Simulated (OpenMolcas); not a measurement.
**HNO2 (nitrous acid): a chain of runs**

Wanted: a single-point energy (HF/STO-3G), then the energy (CASSCF(2,2)/STO-3G), then a single-point energy (CASPT2(2,2)/STO-3G), then the energy (SC-NEVPT2(2,2)/STO-3G), then the energy (MRCI(2,2)/STO-3G) of HNO2 (nitrous acid). 

The calculation is run with OpenMolcas 26.06.

1 further run of the same task is left out (for a known fault of the program).

### Step 1. The structure to begin with

HNO2 has 4 atoms, charge 0, and is taken as a singlet. SMILES: `O=NO`. Geometry: relaxed at PBE0-D4/def2-TZVP.

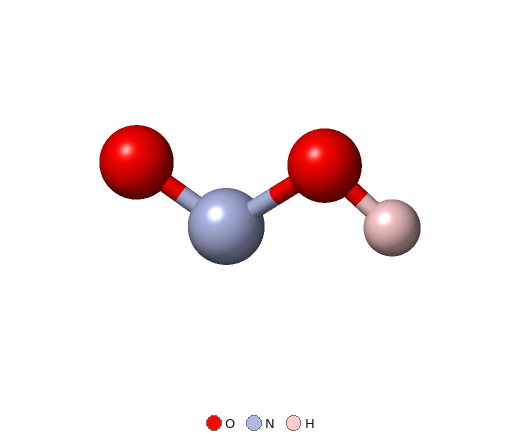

The structure, seen from a chosen angle (oxygen red, nitrogen light blue, hydrogen pink).

### Step 2. The energy at HF/STO-3G (run 1)

Contents of geom.xyz:

```xyz
4

O      0.413650     0.047230     1.437260
N      0.320150    -0.419400     0.377370
O     -0.362650     0.434660    -0.492650
H     -0.371140    -0.062490    -1.321980
```

Contents of step1.input:

```
* HNO2 Hartree-Fock
&GATEWAY
BasLib=$CurrDir
Coord=geom.xyz
Basis=STO-3G
Group=NoSym
&SEWARD
&SCF
PrOrbitals=1 1
```

The basis set STO-3G is read from a file made from the Basis Set Exchange's data (not shown).

On the command line:

```bash
$ export MOLCAS_MEM=1860
$ pymolcas step1.input > step1.log
```

The program printed:

```text
--- Start Module: gateway ---
[...]
--- Stop Module: gateway /rc=_RC_ALL_IS_WELL_ ---
--- Start Module: seward ---
[...]
      Basis functions           16
--- Stop Module: seward /rc=_RC_ALL_IS_WELL_ ---
--- Start Module: scf ---
[...]
       Convergence after  12 Iterations
[...]
::    Total SCF energy                               -201.9050019449
[...]
      Total spin, S                                     0.0000000000
[...]
      Total electronic charge=   24.000000
      Total            charge=   -0.000000
[...]
      Dipole Moment (debye):
      Origin of the operator (angstrom)=    0.1048    0.0377    0.4055
                   X= -1.9209E-01               Y= -5.4599E-01               Z= -1.5122E+00           Total=  1.6192E+00
      Quadrupole Moment (debye*angstrom):
[...]
--- Stop Module: scf /rc=_RC_ALL_IS_WELL_ ---
[...]
```

It took 1.6 s on 1 thread of Arm Neoverse V1, shared host; peak memory 0.37 GiB.

### Step 3. A single-point energy at CASSCF(2,2)/STO-3G (run 2)

geom.xyz is that of step 2.

Contents of step2.inp:

```
&GATEWAY
 BasLib = $CurrDir
 Coord = geom.xyz
 Basis = STO-3G
 Group = NoSym

&SEWARD

&RASSCF
 FileOrb = $CurrDir/step1.ScfOrb
 Spin = 1
 Nactel = 2 0 0
 Inactive = 11
 Ras2 = 2
 OrbListing = Nothing
```

The basis set STO-3G is read from a file made from the Basis Set Exchange's data (not shown).

On the command line:

```bash
$ export MOLCAS_MEM=1860
$ pymolcas step2.inp > step2.log
```

The program printed:

```text
--- Start Module: gateway ---
[...]
--- Stop Module: gateway /rc=_RC_ALL_IS_WELL_ ---
--- Start Module: seward ---
[...]
      Basis functions           16
--- Stop Module: seward /rc=_RC_ALL_IS_WELL_ ---
--- Start Module: rasscf ---
[...]
      Number of active orbitals                  2
[...]
      Spin quantum number                      0.0
[...]
      Active orbitals                            2
[...]
      Number of CSFs                             3
[...]
      Number of root(s) required                 1
[...]
      Convergence after 42 iterations
[...]
      printout of CI-coefficients larger than  0.05 for root  1
      energy=    -201.958167
      conf/sym  11     Coeff  Weight
             1  20   0.96835 0.93771
             3  02  -0.24958 0.06229
      Natural orbitals and occupation numbers for root  1
      sym 1:   1.875415   0.124585
      ************************************************************************************************************************
      *                                                    Final results                                                     *
[...]
::    RASSCF root number  1 Total energy:   -201.95816733
[...]
      Total electronic charge=   24.000000
      Total            charge=   -0.000000
[...]
      Dipole Moment (debye):
      Origin of the operator (angstrom)=    0.1048    0.0377    0.4055
                   X= -1.4681E-01               Y= -4.8746E-01               Z= -1.2688E+00           Total=  1.3671E+00
      Quadrupole Moment (debye*angstrom):
[...]
--- Stop Module: rasscf /rc=_RC_ALL_IS_WELL_ ---
[...]
```

It took 2.3 s on 1 thread of Arm Neoverse V1, shared host; peak memory 0.37 GiB.

### Step 4. A single-point energy at CASPT2(2,2)/STO-3G (run 3)

geom.xyz is that of step 3.

Contents of step3.input:

```
* HNO2 CASPT2
>>> EXPORT MOLCAS_PRINT=2
&GATEWAY
BasLib=$CurrDir
Coord=geom.xyz
Basis=STO-3G
Group=NoSym
&SEWARD
&RASSCF
FileOrb=$CurrDir/step2.RasOrb
Spin=1
Nactel=2 0 0
Inactive=11
Ras2=2
OrbListing=Nothing
&CASPT2
Imaginary=0.1
Frozen=3
```

The basis set STO-3G is read from a file made from the Basis Set Exchange's data (not shown).

On the command line:

```bash
$ export MOLCAS_MEM=1860
$ pymolcas step3.input > step3.log
```

The program printed:

```text
--- Start Module: gateway ---
[...]
--- Stop Module: gateway /rc=_RC_ALL_IS_WELL_ ---
[...]
      Basis functions           16
[...]
--- Start Module: rasscf ---
[...]
      Number of active orbitals                  2
[...]
      Spin quantum number                      0.0
[...]
      Active orbitals                            2
[...]
      Number of CSFs                             3
[...]
      Number of root(s) required                 1
[...]
      Convergence after  4 iterations
[...]
      printout of CI-coefficients larger than  0.05 for root  1
      energy=    -201.958167
      conf/sym  11     Coeff  Weight
             1  20   0.96835 0.93771
             3  02  -0.24959 0.06229
      Natural orbitals and occupation numbers for root  1
      sym 1:   1.875415   0.124585
      ************************************************************************************************************************
      *                                                    Final results                                                     *
[...]
::    RASSCF root number  1 Total energy:   -201.95816733
[...]
      Total electronic charge=   24.000000
      Total            charge=   -0.000000
[...]
      Dipole Moment (debye):
      Origin of the operator (angstrom)=    0.1048    0.0377    0.4055
                   X= -1.4681E-01               Y= -4.8746E-01               Z= -1.2688E+00           Total=  1.3672E+00
      Quadrupole Moment (debye*angstrom):
[...]
--- Stop Module: rasscf /rc=_RC_ALL_IS_WELL_ ---
--- Start Module: caspt2 ---
[...]
      E2 (Variational):          -0.1049281198
      Total energy:            -202.0630954529
[...]
      Reference weight:           0.95801
[...]
::    CASPT2 Root  1     Total energy:   -202.06309545
[...]
--- Stop Module: caspt2 /rc=_RC_ALL_IS_WELL_ ---
[...]
```

Wall time 1.6 s (1 thread of Arm Neoverse V1, shared host); peak memory 0.37 GiB.

### Step 5. A single-point energy at SC-NEVPT2(2,2)/STO-3G (run 4)

geom.xyz is that of step 4.

Contents of step4.inp:

```
&GATEWAY
  BasLib
  $CurrDir
  Coord
  geom.xyz
  Basis
  STO-3G
  Group
  NoSym

&SEWARD

&RASSCF
  FileOrb
  $CurrDir/step2.RasOrb
  Spin
  1
  Nactel
  2 0 0
  Inactive
  11
  Ras2
  2
  OrbListing
  Nothing

&CASPT2
  SC-NEVPT2
  Frozen
  3
```

The basis set STO-3G is read from a file made from the Basis Set Exchange's data (not shown).

On the command line:

```bash
$ export MOLCAS_MEM=1860
$ pymolcas step4.inp > step4.log
```

The program printed:

```text
--- Start Module: gateway ---
[...]
--- Stop Module: gateway /rc=_RC_ALL_IS_WELL_ ---
[...]
      Basis functions           16
[...]
--- Start Module: rasscf ---
[...]
      Number of active orbitals                  2
[...]
      Spin quantum number                      0.0
[...]
      Active orbitals                            2
[...]
      Number of CSFs                             3
[...]
      Number of root(s) required                 1
[...]
      Convergence after  4 iterations
[...]
      printout of CI-coefficients larger than  0.05 for root  1
      energy=    -201.958167
      conf/sym  11     Coeff  Weight
             1  20   0.96835 0.93771
             3  02  -0.24959 0.06229
      Natural orbitals and occupation numbers for root  1
      sym 1:   1.875415   0.124585
      ************************************************************************************************************************
      *                                                    Final results                                                     *
[...]
::    RASSCF root number  1 Total energy:   -201.95816733
[...]
      Total electronic charge=   24.000000
      Total            charge=   -0.000000
[...]
      Dipole Moment (debye):
      Origin of the operator (angstrom)=    0.1048    0.0377    0.4055
                   X= -1.4681E-01               Y= -4.8746E-01               Z= -1.2688E+00           Total=  1.3672E+00
      Quadrupole Moment (debye*angstrom):
[...]
--- Stop Module: rasscf /rc=_RC_ALL_IS_WELL_ ---
--- Start Module: caspt2 ---
[...]
      E2 (Variational):          -0.1051499323
[...]
      E2 (Variational):          -0.1050606206
      Total energy:            -202.0632279537
[...]
      Reference weight:           0.95814
[...]
::    SC-NEVPT2 Root  1     Total energy:   -202.06322795
[...]
--- Stop Module: caspt2 /rc=_RC_ALL_IS_WELL_ ---
[...]
```

Wall time 1.6 s (1 thread of Arm Neoverse V1, shared host); peak memory 0.37 GiB.

### Step 6. The energy at MRCI(2,2)/STO-3G (run 5)

geom.xyz is that of step 5.

Contents of step5.input:

```
&gateway
baslib=$CurrDir
coord=geom.xyz
basis=STO-3G
group=NoSym
&seward
&rasscf
fileorb=$CurrDir/step2.RasOrb
spin=1
nactel=2 0 0
inactive=11
ras2=2
orblisting=Nothing
&motra
lumorb
frozen=3
&guga
electrons=18
spin=1
inactive=8
active=2
ciall=1
&mrci
sdci
```

The basis set STO-3G is read from a file made from the Basis Set Exchange's data (not shown).

On the command line:

```bash
$ export MOLCAS_MEM=1860
$ pymolcas step5.input > step5.log
```

The program printed:

```text
--- Start Module: gateway ---
[...]
--- Stop Module: gateway /rc=_RC_ALL_IS_WELL_ ---
[...]
      Basis functions           16
[...]
      Number of active orbitals                  2
[...]
      Spin quantum number                      0.0
[...]
      Active orbitals                            2
[...]
      Number of CSFs                             3
[...]
      Number of root(s) required                 1
[...]
      Convergence after  4 iterations
[...]
      printout of CI-coefficients larger than  0.05 for root  1
      energy=    -201.958167
      conf/sym  11     Coeff  Weight
             1  20   0.96835 0.93771
             3  02  -0.24959 0.06229
      Natural orbitals and occupation numbers for root  1
      sym 1:   1.875415   0.124585
      ************************************************************************************************************************
      *                                                    Final results                                                     *
[...]
::    RASSCF root number  1 Total energy:   -201.95816733
[...]
      Dipole Moment (debye):
      Origin of the operator (angstrom)=    0.1048    0.0377    0.4055
                   X= -1.4681E-01               Y= -4.8746E-01               Z= -1.2688E+00           Total=  1.3672E+00
      Quadrupole Moment (debye*angstrom):
[...]
--- Start Module: guga ---
[...]
--- Stop Module: guga /rc=_RC_ALL_IS_WELL_ ---
[...]
       (But an ACPF correction will be computed)
       USE THE DEFAULT ACPF G-VALUE GFAC=  0.11111111111111110
[...]
                      CI ENERGY:  -202.08861832
[...]
                ACPF CORRECTION:    -0.01003053
[...]
      Total electronic charge=   24.000000
      Total            charge=   -0.000000
[...]
     ACPF CORRECTION:     -0.01003053
[...]
  CI State   1     Total energy:   -202.08861832     QDav:     -0.01139386     QACPF:     -0.01003053
[...]
```

Wall time 1.9 s (1 thread of Arm Neoverse V1, shared host); peak memory 0.37 GiB.

### Step 7. Summary of results

```
                                                    quantity          value
                              run 1, HF/STO-3G: total energy  -201.90500 Eh
                             run 1, HF/STO-3G: dipole moment         1.62 D
                               run 1, HF/STO-3G: HOMO energy       -9.06 eV
                               run 1, HF/STO-3G: LUMO energy        6.47 eV
                             run 1, HF/STO-3G: HOMO–LUMO gap       15.53 eV
                     run 2, CASSCF(2,2)/STO-3G: total energy  -201.95817 Eh
   run 2, CASSCF(2,2)/STO-3G: dipole moment (CASSCF density)         1.37 D
                     run 3, CASPT2(2,2)/STO-3G: total energy  -202.06310 Eh
   run 3, CASPT2(2,2)/STO-3G: dipole moment (CASSCF density)         1.37 D
                  run 4, SC-NEVPT2(2,2)/STO-3G: total energy  -202.06323 Eh
run 4, SC-NEVPT2(2,2)/STO-3G: dipole moment (CASSCF density)         1.37 D
                       run 5, MRCI(2,2)/STO-3G: total energy  -202.08862 Eh
     run 5, MRCI(2,2)/STO-3G: dipole moment (CASSCF density)         1.37 D
```

In words: Mulliken charges (run 3, CASPT2(2,2)/STO-3G) of the CASSCF density run from -0.24 on O3 to +0.22 on H4; they depend strongly on the basis. Mulliken charges (run 4, SC-NEVPT2(2,2)/STO-3G) of the CASSCF density run from -0.24 on O3 to +0.22 on H4; they depend strongly on the basis.
